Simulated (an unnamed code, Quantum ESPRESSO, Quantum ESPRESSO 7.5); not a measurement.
**Gate doping of Nb2COS MXene, 1 layer**

How rigid are the bands of Nb2COS MXene, 1 layer under field-effect doping?

Calculated with Quantum ESPRESSO 7.5; plane-wave DFT, PBE, GBRV ultrasoft pseudopotentials (geometry by the unnamed code with PAW datasets; geometry under PBE).

## Step 1: The starting structure

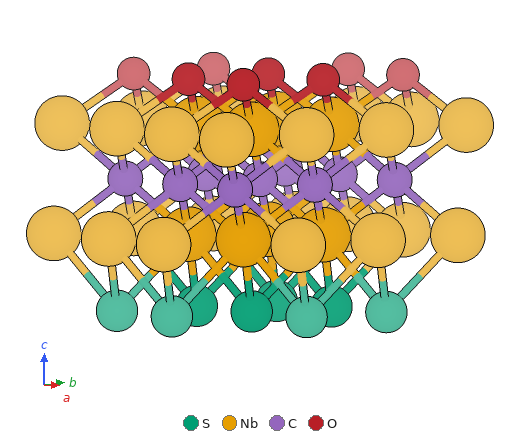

Start, viewed from the side, with the c axis up; sulfur teal, niobium orange, carbon purple, oxygen red. 2×2×1 cells are drawn. Some periodic images of atoms are drawn too.

The cell holds 5 atoms: 1 S, 2 Nb, 1 C and 1 O. Its edges and angles: a = 3.151 Å, b = 3.151 Å, c = 27.359 Å, α = 90.0°, β = 90.0°, γ = 120.0°. It derives from Nb2COS. Vacuum lies along c.

Coordinates:

```cif
data_structure
_symmetry_space_group_name_H-M 'P 1'
_symmetry_Int_Tables_number 1
_cell_length_a 3.1506
_cell_length_b 3.1506
_cell_length_c 27.3587
_cell_angle_alpha 90.000
_cell_angle_beta 90.000
_cell_angle_gamma 120.000
_cell_volume 235.18
loop_
_atom_site_label
_atom_site_type_symbol
_atom_site_fract_x
_atom_site_fract_y
_atom_site_fract_z
_atom_site_occupancy
S1 S 0.33333 0.66667 0.40207 1
Nb2 Nb 0.66667 0.33333 0.46613 1
C3 C 0.00000 0.00000 0.51157 1
Nb4 Nb 0.33333 0.66667 0.55701 1
O5 O 0.66667 0.33333 0.59793 1
```

## Step 2: Geometry from the unnamed code

The geometry comes first, from a plane-wave PAW code, so that the later runs on this slab share one structure.

The input, input.yaml:

```yaml
crystal:
  lattice:
    - [3.150576, 0.0, 0.0]
    - [-1.575288, 2.7284788526, 0.0]
    - [0.0, 0.0, 27.3586952587]
  atoms:
    - { symbol: S, position: [0.3333333333, 0.6666666667, 0.4020659573] }
    - { symbol: Nb, position: [0.6666666667, 0.3333333333, 0.4661297787] }
    - { symbol: C, position: [0.0, 0.0, 0.5115681061] }
    - { symbol: Nb, position: [0.3333333333, 0.6666666667, 0.5570064335] }
    - { symbol: O, position: [0.6666666667, 0.3333333333, 0.5979340427] }
kpoints:
  mp_grid: { grid: [12, 12, 1] }
hamiltonian:
  xc: pbe
scf:
  occupations: { method: fermi_dirac, width: 0.05 }
  convergence: { dr2_threshold: 1.0e-08 }
efield:
  axis: 3
  dipole_correction: true
  ramp_position: 0.97
  ramp_width: 0.04
relax:
  f_tol: 0.01
  cell: { fix: [c, alpha, beta] }
output:
  write_potential: true
  write_density: true
  volumetric_format: npy
```

On the command line:

```
> dft run input.yaml --threads 4 --pin off --max-ram 8192MiB --backend cpu --events-out ev --progress --plain --runs-dir out
```

Numbers of over 12 decimals in the logs are rounded to 6 here.

Log:

```text
Warning: relax.cell: scf.convergence.dr2_threshold = 1e-8 eV is looser than the 5e-10 eV advised for a relaxation that steers and ends on the stress (1e-10 eV for each atom of the cell: 5). What an SCF threshold leaves in a stress goes as its square root, and in the free energy as the threshold itself, and one threshold admits the most on a small cell: [figures from the program's tests cut] Set scf.convergence.dr2_threshold to 5e-10 eV or tighter. The threshold is an SCF's pass mark: one that does not reach it within its budget of iterations ends unconverged, or closes short of it on a stop that the run arms, and scf.convergence.dr2_threshold's page says what that costs each kind of run
Engine: dft, aarch64-unknown-linux-gnu
Pseudopotentials: kind: paw
Pseudopotential: S, paw, valence charge 6, recommended cutoff 420 eV (normal), S.paw
Pseudopotential: Nb, paw, valence charge 13, recommended cutoff 420 eV (normal), Nb.paw
Pseudopotential: C, paw, valence charge 4, recommended cutoff 420 eV (normal), C.paw
Pseudopotential: O, paw, valence charge 6, recommended cutoff 420 eV (normal), O.paw
Functional definition: PBE
  parameter kappa = 0.804
  parameter beta = 0.066725
  exchange = pbe_x(kappa = kappa, mu = beta*pi^2/3)
  correlation = pbe_c(beta = beta)
Crystal: 5 atoms, lattice volume = 235.183 Å³
Basis set: ecut = 420 eV, 4543 PW (Γ), exchange–correlation on 48×48×384 points (8 copies of the dense FFT grid, shifted against one another)
Bands: 26, of which v1, the nominal top of the filled ones, is band 21 counted from 1 (20 counted from 0)
Symmetry: 6 space group operations
Space group: P3m1 (ITA 156), of the structure as read, at distance tolerance 6.2e-5 Å
k-points: 19 of 144 (time reversal used)
Non-local potential: S, projectors of the file, l = 0: 2, l = 1: 2, l = 2: 2
Non-local potential: Nb, projectors of the file, l = 0: 3, l = 1: 2, l = 2: 2, l = 3: 1
Non-local potential: C, projectors of the file, l = 0: 2, l = 1: 2, l = 2: 1
Non-local potential: O, projectors of the file, l = 0: 2, l = 1: 2, l = 2: 1
PAW form: soft (Blöchl's): semilocal exchange-correlation on the pseudo side does not see the compensation charge
PAW one-centre angular grid: S, 110 points (default); XC on 64 Gauss nodes
PAW one-centre angular grid: Nb, 590 points (default); XC on 64 Gauss nodes
PAW one-centre angular grid: C, 110 points (default); XC on 64 Gauss nodes
PAW one-centre angular grid: O, 110 points (default); XC on 64 Gauss nodes
Initial density: superposition of atomic densities (neutral atoms: chi_scale 0, normalization atom), corrected by the library's trained network
Initial wavefunctions: pseudopotential atomic-orbital guess
Functional: x = pbe(κ = 0.804, μ = 0.219515), c = pbe(β = 0.066725)
SCF iter   1: F=—  HF=-10828.731246 eV  |F-HF|=—  |Δ(HF+E_count)|=         —  Δρ=3.44e-3  dr2=9.51e-2  ethr=1.77e-3  p=-0.007 e·Å  D=-5.08e-3 V/Å  ΔV_dip=0.14 eV  dr2_dipole=2.08e-2  V_vac-E_F(+/−)=5.80/5.66 eV  ⟨swp⟩=9.2  Hψ=2979  notcnv=0
efield: sawtooth ramp at fractional position 0.9700 (set: `efield.ramp_position`, or a place that a band, a saddle search or an elastic batch's reference lends), width 0.0400; the density the first Hamiltonian is built on has a dipole p = -0.007 e·Å; the dipole correction subtracts the counter field D = -5.08e-3 V/Å, which shifts the + side's vacuum level by +0.14 eV against the − side's; the planar-averaged density in the ramp window peaks in size at 2.7e-6 e/Å³
preconditioner: auto → LDOS  [metal: Δε(μ)=0.053 eV  Ē_g=8.167 eV  σ=0.050 eV  W_gap=0.25  n_scr=16 (ndim 8)  ℏωp=12.3 eV  f_vac=0.689  D(μ)=2.01/eV (n_scr^D=10)  β→1.0]
SCF iter   2: F=—  HF=-10828.726572 eV  |F-HF|=—  |Δ(HF+E_count)|=   4.67e-3  Δρ=1.13e-3  dr2=3.59e-3  ethr=2.27e-4  p=-0.025 e·Å  D=-1.90e-2 V/Å  ΔV_dip=0.52 eV  dr2_dipole=2.19e-4  V_vac-E_F(+/−)=6.00/5.48 eV  ⟨swp⟩=2.2  Hψ=790  notcnv=0  defer=1
SCF iter   3: F=—  HF=-10828.726464 eV  |F-HF|=—  |Δ(HF+E_count)|=   1.08e-4  Δρ=4.20e-4  dr2=6.85e-4  ethr=8.54e-6  p=-0.027 e·Å  D=-2.04e-2 V/Å  ΔV_dip=0.56 eV  dr2_dipole=2.02e-5  V_vac-E_F(+/−)=6.04/5.48 eV  ⟨swp⟩=2.5  Hψ=1000  notcnv=0  defer=1
SCF iter   4: F=—  HF=-10828.726379 eV  |F-HF|=—  |Δ(HF+E_count)|=   8.50e-5  Δρ=1.16e-4  dr2=4.88e-5  ethr=1.63e-6  p=-0.026 e·Å  D=-2.02e-2 V/Å  ΔV_dip=0.55 eV  dr2_dipole=2.22e-6  V_vac-E_F(+/−)=6.03/5.48 eV  ⟨swp⟩=2.6  Hψ=963  notcnv=0  defer=1
SCF iter   5: F=—  HF=-10828.726388 eV  |F-HF|=—  |Δ(HF+E_count)|=   9.10e-6  Δρ=2.25e-5  dr2=1.99e-6  ethr=1.16e-7  p=-0.026 e·Å  D=-2.03e-2 V/Å  ΔV_dip=0.56 eV  dr2_dipole=1.82e-7  V_vac-E_F(+/−)=6.03/5.48 eV  ⟨swp⟩=2.8  Hψ=878  notcnv=0  defer=1
SCF iter   6: F=—  HF=-10828.726398 eV  |F-HF|=—  |Δ(HF+E_count)|=   9.58e-6  Δρ=7.24e-6  dr2=1.62e-7  ethr=4.74e-9  p=-0.026 e·Å  D=-2.03e-2 V/Å  ΔV_dip=0.56 eV  dr2_dipole=1.33e-8  V_vac-E_F(+/−)=6.03/5.48 eV  ⟨swp⟩=2.5  Hψ=932  notcnv=0  defer=1
SCF iter   7: F=—  HF=-10828.726398 eV  |F-HF|=—  |Δ(HF+E_count)|=   2.16e-7  Δρ=2.10e-6  dr2=1.45e-8  ethr=3.86e-10  p=-0.026 e·Å  D=-2.03e-2 V/Å  ΔV_dip=0.56 eV  dr2_dipole=1.01e-9  V_vac-E_F(+/−)=6.03/5.48 eV  ⟨swp⟩=3.1  Hψ=960  notcnv=0  defer=1
SCF iter   8: F=-10828.726398 eV  HF=-10828.726398 eV  |F-HF|=1.03e-8  |Δ(HF+E_count)|=   3.10e-8  Δρ=5.23e-7  dr2=4.40e-10  ethr=2.38e-11  p=-0.026 e·Å  D=-2.03e-2 V/Å  ΔV_dip=0.56 eV  dr2_dipole=2.30e-12  V_vac-E_F(+/−)=6.03/5.48 eV  ⟨swp⟩=9.9  Hψ=3644  notcnv=0
SCF 1 converged in 8 iterations: F = -10828.726398 eV  dr2 = 4.40e-10
  greatest PAW one-centre occupation: 0.998 electrons in one spin orbital (limit 2), on the Nb atom at site 3 (counted from 0), in its partial waves of l = 0
relax step   1: F+E_penalty+E_count = -10828.72639803 eV  Δ(F+E_penalty+E_count) = +0.000e0 eV  max|allowed force component| = 8.550e-1 eV/Å  Δτ_max = 0.0000 Å  P = +0.023 GPa  Ω = 235.183 Å³  fix = [c, alpha, beta]  reactions: c -1.820 GPa  (8 SCF iters, accepted)
Crystal: 5 atoms, lattice volume = 249.564 Å³
Basis set: ecut = 420 eV, 4987 PW (Γ), exchange–correlation on 48×48×384 points (8 copies of the dense FFT grid, shifted against one another)
Initial density: handed on by an earlier stage of this run
Initial wavefunctions: those handed on with the density
iter 1 solved again at ethr=5.14e-4 eV; its pass at ethr=3.10e-3 eV (dr2=2.16e-1 eV) is discarded
[...]
SCF 3 converged in 8 iterations: F = -10828.801087 eV  dr2 = 4.06e-9
relax step   3: F+E_penalty+E_count = -10828.80108671 eV  Δ(F+E_penalty+E_count) = -7.469e-2 eV  max|allowed force component| = 3.636e-1 eV/Å  Δτ_max = 0.0880 Å  P = -0.819 GPa  Ω = 244.695 Å³  energy of the carried Pulay correction = -4.448e-3 eV  fix = [c, alpha, beta]  reactions: c -0.817 GPa  (8 SCF iters, accepted)
[...]
relax step   4: F+E_penalty+E_count = -10828.81319826 eV  Δ(F+E_penalty+E_count) = -1.211e-2 eV  max|allowed force component| = 9.266e-2 eV/Å  Δτ_max = 0.0172 Å  P = +0.182 GPa  Ω = 242.160 Å³  energy of the carried Pulay correction = -3.280e-3 eV  fix = [c, alpha, beta]  reactions: c +0.255 GPa  (7 SCF iters, accepted)
[...]
relax step   5: F+E_penalty+E_count = -10828.81380877 eV  Δ(F+E_penalty+E_count) = -6.105e-4 eV  max|allowed force component| = 1.554e-2 eV/Å  Δτ_max = 0.0078 Å  P = -0.009 GPa  Ω = 242.310 Å³  energy of the carried Pulay correction = -3.349e-3 eV  fix = [c, alpha, beta]  reactions: c -0.020 GPa  (7 SCF iters, accepted)
[...]
relax step   6: F+E_penalty+E_count = -10828.81382010 eV  Δ(F+E_penalty+E_count) = -1.133e-5 eV  max|allowed force component| = 9.042e-3 eV/Å  Δτ_max = 0.0003 Å  P = -0.005 GPa  Ω = 242.300 Å³  energy of the carried Pulay correction = -3.345e-3 eV  fix = [c, alpha, beta]  reactions: c -0.016 GPa  (4 SCF iters, accepted)
Initial wavefunctions: pseudopotential atomic-orbital guess (no wavefunctions were taken with the density)
iter 1 solved again at ethr=2.88e-7 eV; its pass at ethr=3.10e-3 eV (dr2=1.21e-4 eV) is discarded
SCF iter   1: F=—  HF=-10828.817382 eV  |F-HF|=—  |Δ(HF+E_count)|=         —  Δρ=1.06e-4  dr2=3.95e-6  ethr=2.88e-7  p=-0.005 e·Å  D=-3.38e-3 V/Å  ΔV_dip=0.09 eV  dr2_dipole=1.63e-8  V_vac-E_F(+/−)=5.58/5.49 eV  ⟨swp⟩=4.1  Hψ=4457  notcnv=0
efield: sawtooth ramp at fractional position 0.9700 (set: `efield.ramp_position`, or a place that a band, a saddle search or an elastic batch's reference lends), width 0.0400; the density the first Hamiltonian is built on has a dipole p = -0.005 e·Å; the dipole correction subtracts the counter field D = -3.38e-3 V/Å, which shifts the + side's vacuum level by +0.09 eV against the − side's; the planar-averaged density in the ramp window peaks in size at 1.2e-6 e/Å³
preconditioner: auto → LDOS  [metal: Δε(μ)=0.035 eV  Ē_g=8.153 eV  σ=0.050 eV  W_gap=0.17  n_scr=16 (ndim 8)  ℏωp=12.2 eV  f_vac=0.697  D(μ)=2.33/eV (n_scr^D=10)  β→1.0]
SCF iter   2: F=—  HF=-10828.817795 eV  |F-HF|=—  |Δ(HF+E_count)|=   4.14e-4  Δρ=3.83e-5  dr2=2.42e-6  ethr=9.41e-9  p=-0.004 e·Å  D=-3.36e-3 V/Å  ΔV_dip=0.09 eV  dr2_dipole=2.12e-9  V_vac-E_F(+/−)=5.58/5.49 eV  ⟨swp⟩=3.0  Hψ=1089  notcnv=0
SCF iter   3: F=—  HF=-10828.817792 eV  |F-HF|=—  |Δ(HF+E_count)|=   3.54e-6  Δρ=5.16e-6  dr2=9.72e-8  ethr=5.77e-9  p=-0.005 e·Å  D=-3.40e-3 V/Å  ΔV_dip=0.09 eV  dr2_dipole=1.46e-8  V_vac-E_F(+/−)=5.58/5.49 eV  ⟨swp⟩=2.0  Hψ=741  notcnv=0
SCF iter   4: F=—  HF=-10828.817795 eV  |F-HF|=—  |Δ(HF+E_count)|=   3.02e-6  Δρ=2.10e-6  dr2=1.02e-8  ethr=2.32e-10  p=-0.005 e·Å  D=-3.38e-3 V/Å  ΔV_dip=0.09 eV  dr2_dipole=2.79e-10  V_vac-E_F(+/−)=5.58/5.49 eV  ⟨swp⟩=2.8  Hψ=968  notcnv=0
SCF iter   5: F=-10828.817795 eV  HF=-10828.817795 eV  |F-HF|=3.47e-8  |Δ(HF+E_count)|=   9.03e-8  Δρ=5.82e-7  dr2=1.30e-9  ethr=2.38e-11  p=-0.005 e·Å  D=-3.38e-3 V/Å  ΔV_dip=0.09 eV  dr2_dipole=2.01e-10  V_vac-E_F(+/−)=5.58/5.49 eV  ⟨swp⟩=11.9  Hψ=3996  notcnv=0
SCF 7 converged in 5 iterations: F = -10828.817795 eV  dr2 = 1.30e-9
relax step   7: F+E_penalty+E_count = -10828.81779501 eV  Δ(F+E_penalty+E_count) = -3.975e-3 eV  max|allowed force component| = 8.800e-3 eV/Å  Δτ_max = 0.0000 Å  P = +0.018 GPa  Ω = 242.300 Å³  fix = [c, alpha, beta]  reactions: c -0.002 GPa  stress off target by 2.80e-2 GPa on what of the cell is left free  SCF on the basis re-selected at this cell (its energy is not comparable with the rows above)  (5 SCF iters)
basis re-selected at this cell: Δ(F+E_penalty+E_count) = -3.975e-3 eV, ΔP = +0.023 GPa vs the last step (what re-selecting the basis moved, of the pressure what is left beyond the Pulay correction that the steps carried, after the strain that the cell walked since its last selection, with what the two solves' SCF thresholds leave and, on support functions, any second-order correction that the steps lacked; it is no m [...]
WARN: The output density's exchange-correlation potential varies sharply where the density is thin. Do not read a vacuum level from v_tot or v_xc, or from such a field of the output density. On a cell that repeats whose density bears no net charge and no dipole along the vacuum's axis use v_es (v_loc + v_h of the components); under efield.dipole_correction with no amplitude use v_es + v_field, which holds any externa [...]
SCF converged after 5 iterations
Free energy (F): -10828.817795 eV
Harris-Foulkes:  -10828.817795 eV  (|F-HF|=3.47e-8)
Internal energy: -10828.800219 eV  (E = F + TS)
E sigma→0 (E₀):  -10828.809007 eV
Entropy (-TS):   -0.017576 eV (-3.515 meV/atom)
Fermi energy:    -0.156407 eV
Dipole field:    D = -0.003364 V/Å  (p = -0.004505 e·Å, saw-weighted, corrected)
Work function:   Φ+ = 5.5800 eV   Φ− = 5.4879 eV
Levels:          The Fermi level and band energies are counted from a zero that moves with the ramp; work functions are not
--- Per-component energies (eV) ---
  E_band       = -777.609687
  E_kinetic    = 1159.083994
  E_local      = -51682.671342  (includes V_loc(G=0)·N_el)
  E_nonlocal   = 337.305202
  E_hartree    = 25168.316267
  E_xc         = -571.671237
  E_vxc        = -669.212780  (∫ρ·V_xc dr)
  E_paw        = -7001.710122  (= ΣΔE_a)
  E_vpaw       = -258.820727  (= ΣTr[D̂ρ^β])
  E_aug_tail   = 0.002450  (compensation charges beyond the density's cutoff)
  E_efield     = 0.000008  (sawtooth field / dipole correction)
  E_vefield    = 0.070548  (∫n·V_field dr)
  E_ewald      = 21762.544561
  E_smearing   = -0.017576  (= −TS)
  E_closure    = 0.000000  (closes the sum)
  Σ components = -10828.817795   (vs F -10828.817795, Δ=0.00e0)
--- Forces (eV/Å), atoms counted from 1 ---
  atom   1  S     -0.00000000     0.00000000     0.00155402
  atom   2  Nb     0.00000000    -0.00000000    -0.00551998
  atom   3  C      0.00000000     0.00000000     0.00880058
  atom   4  Nb     0.00000000    -0.00000000    -0.00607933
  atom   5  O      0.00000000    -0.00000000     0.00124518
  max |Σ_I F_I| component: 4.73e-7 eV/Å
--- Stress (GPa, compression-positive) ---
        0.028040       0.000000      -0.000000
        0.000000       0.028040      -0.000000
        0.000000      -0.000000      -0.001933
  P = ⅓ Tr σ = 0.0180 GPa (0.180 kbar)
--- Band table (eV; the first three rows and the last of 19) ---
  k-point 0: bands = [... 17 lower, -2.3890, -0.9179, -0.9179, -0.6123, -0.6123, -0.2836, 1.0966, 1.0966, ... 1 higher]
  k-point 1: bands = [... 17 lower, -2.3218, -1.6091, -1.3716, -0.7035, -0.1482, 0.1607, 1.1246, 1.2112, ... 1 higher]
  k-point 2: bands = [... 17 lower, -3.0757, -1.9760, -1.7220, -1.1266, 0.2100, 0.6703, 1.1776, 1.6626, ... 1 higher]
  k-point 18: bands = [... 17 lower, -4.1430, -3.6507, -3.4682, 0.3476, 0.5358, 1.2014, 1.8839, 2.3484, ... 1 higher]
--- Relaxed structure (6 steps of the walk, 5 accepted, 1 SCFs on fresh bases) ---
  F+E_penalty+E_count = -10828.81779501 eV   max|allowed force component| = 8.800e-3 eV/Å   (the final SCF, on the basis selected at the relaxed cell)
  cell:  # Å, volume = 242.3005 Å³
    - [3.197894, 0, 0]
    - [-1.598947, 2.769458, 0]
    - [0, 0, 27.3586952587]
  atoms:
    - { symbol: S, position: [0.333333, 0.666667, 0.405591] }
    - { symbol: Nb, position: [0.666667, 0.333333, 0.466423] }
    - { symbol: C, position: [0, 0, 0.511495] }
    - { symbol: Nb, position: [0.333333, 0.666667, 0.556588] }
    - { symbol: O, position: [0.666667, 0.333333, 0.594607] }
```

Run time: 18 s. Hardware: 4 threads of Arm Neoverse V2, shared host; peak memory 0.58 GiB.

Relaxation path:

| step | energy less that of the first step (eV) | largest force component (eV/Å) | pressure (GPa) | volume (Å³) |
| --- | --- | --- | --- | --- |
| 1 | 0.0000 | 0.8550 | 0.02 | 235.18 |
| 2 | 0.0084 | 0.6471 | 0.32 | 249.56 |
| 3 | -0.0747 | 0.3636 | -0.82 | 244.70 |
| 4 | -0.0868 | 0.0927 | 0.18 | 242.16 |
| 5 | -0.0874 | 0.0155 | -0.01 | 242.31 |
| 6 | -0.0874 | 0.0090 | -0.01 | 242.30 |
| 7* | -0.0914 | 0.0088 | 0.02 | 242.30 |

Relaxation steps marked * repeat the geometry before them on a plane-wave basis chosen anew for their cell, so energy and pressure can jump there. Relaxation step 2 was tried and not accepted.

Forces are held to the 6 operations that the run works with; a distortion that breaks them can't arise in this run.

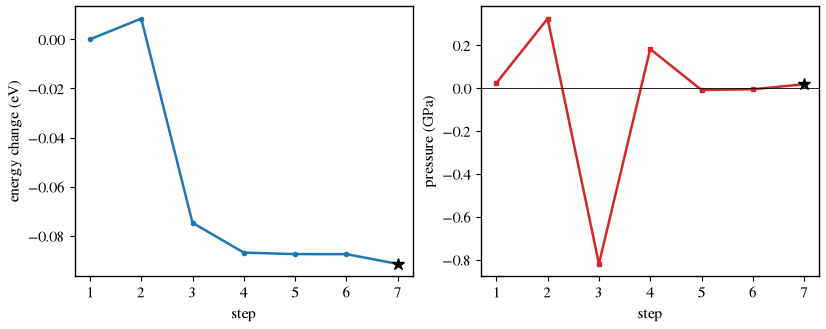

Energy and pressure along the relaxation. Stars mark steps on a basis chosen anew.

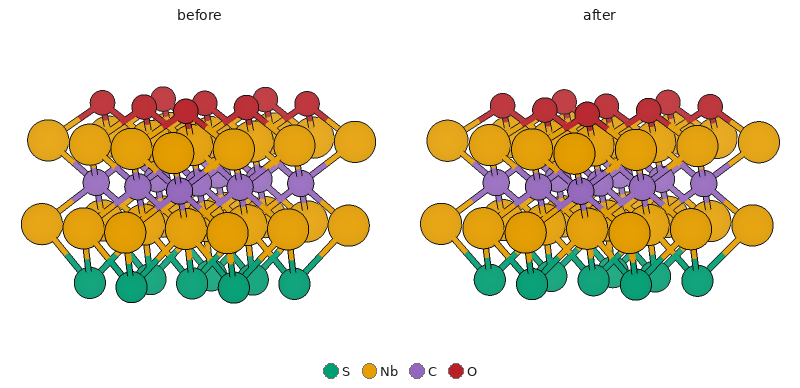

The structure before and after the relaxation, drawn at the same scale.

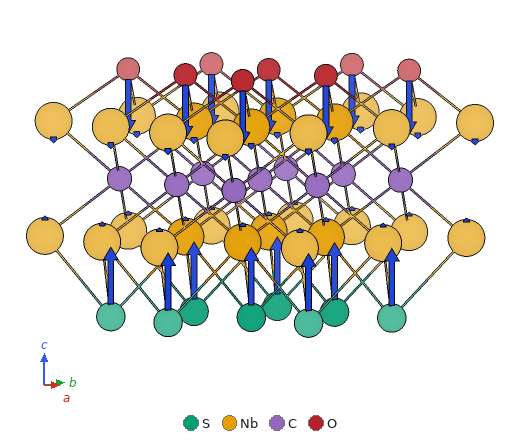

Displacements in the relaxation, exaggerated, measured against the changing cell; the longest in the cell stands for 0.10 Å. 2×2×1 cells are drawn. Some periodic images of atoms are drawn too.

| cell as run | before | after | change |
| --- | --- | --- | --- |
| a (Å) | 3.151 | 3.198 | +1.5 % |
| b (Å) | 3.151 | 3.198 | +1.5 % |

The atoms that moved most (Å, along periodic axes as changes of fractional coordinates times the final cell, across vacuum about the mean position):

| atom | dx | dy | dz | length |
| --- | --- | --- | --- | --- |
| S1 | 0.000 | 0.000 | 0.096 | 0.096 |
| O5 | 0.000 | 0.000 | -0.091 | 0.091 |
| Nb4 | 0.000 | 0.000 | -0.011 | 0.011 |
| Nb2 | 0.000 | 0.000 | 0.008 | 0.008 |

The relaxed structure:

```xyz
5
Lattice="3.1979 0.0000 0.0000 -1.5989 2.7695 0.0000 0.0000 0.0000 27.3587" Properties=species:S:1:pos:R:3
S     0.0000    1.8463   11.0964
Nb    1.5989    0.9232   12.7607
C     0.0000    0.0000   13.9938
Nb    0.0000    1.8463   15.2275
O     1.5989    0.9232   16.2677
```

Numbers from this step:

| Quantity | Value |
| --- | --- |
| free energy | -10828.8178 eV |
| energy at zero smearing | -10828.8090 eV |
| smearing term TS | 0.01758 eV |
| Fermi energy | -0.1564 eV |
| symmetry operations | 6 |
| work function of the upper face | 5.580 eV |
| work function of the lower face | 5.488 eV |
| dipole along the normal | -0.004505 e·Å |

[end of part 1 of 7]

[Logs are printed without paths, hosts, clocks, repeated set-up lines and the standing remarks that a program may print on its own settings, such as how far it seeks lower states.]

[Hosts, paths, dates, database ids (printed as entryN), source tags and the programs' standing remarks are cut or masked in the printed files.]

[Maps of the electrostatic potential energy from the unnamed code leave out the sawtooth potential of an applied field or a dipole correction, so their vacuum need not be flat; planar profiles and work functions include it.]
